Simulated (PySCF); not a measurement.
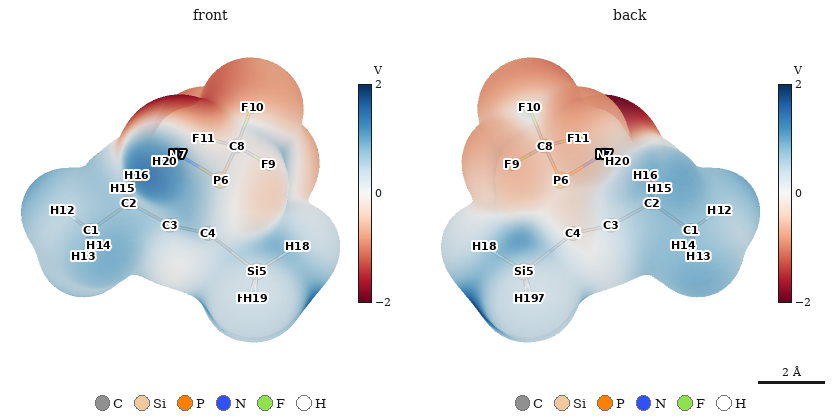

Figure. C$_{5}$H$_{9}$F$_{3}$NPSi. The molecular electrostatic potential painted on the density surface at 0.002 e/bohr³, seen from the front and from behind; red is negative and blue positive.

Geometry: GFN2-xTB.

Method: PBE0/pcSseg-1, SCF density, gas phase, non-relativistic (PySCF).

```xyz
20

C    -1.3749   -0.9067   -2.4237
C    -0.6248   -1.1629   -1.1188
C    -0.8320   -0.1828   -0.1174
C    -0.5124    0.7575    0.6229
Si   -1.0873    2.0604    1.8504
P     1.5848    0.8463    0.3058
N     2.0089   -0.0495   -0.9081
C     1.7760   -0.5176    1.6128
F     1.2245   -0.2093    2.8003
F     3.0811   -0.7173    1.8422
F     1.2567   -1.6989    1.2519
H    -1.0528   -1.6189   -3.1786
H    -2.4469   -1.0194   -2.2770
H    -1.1799    0.1001   -2.7858
H    -0.8124   -2.1697   -0.7419
H     0.4904   -1.0660   -1.2961
H    -2.4200    1.6308    2.2736
H    -0.1373    2.1462    2.9519
H    -1.1394    3.3077    1.0831
H     2.1926    0.4807   -1.7506
```

### Describe the electrostatic potential map.

The most negative region (about −1.9 V) lies over N7, the most positive (about +1.7 V) over Si5. N7 is a likely acceptor of a hydrogen bond.

### How polar is the molecule by this calculation?

Its dipole moment is 4.10 D.

The PBE0/pcSseg-1 NMR shielding run behind this (20 atoms in its input) took 4.6 min (wall time) on one thread (processor not recorded).
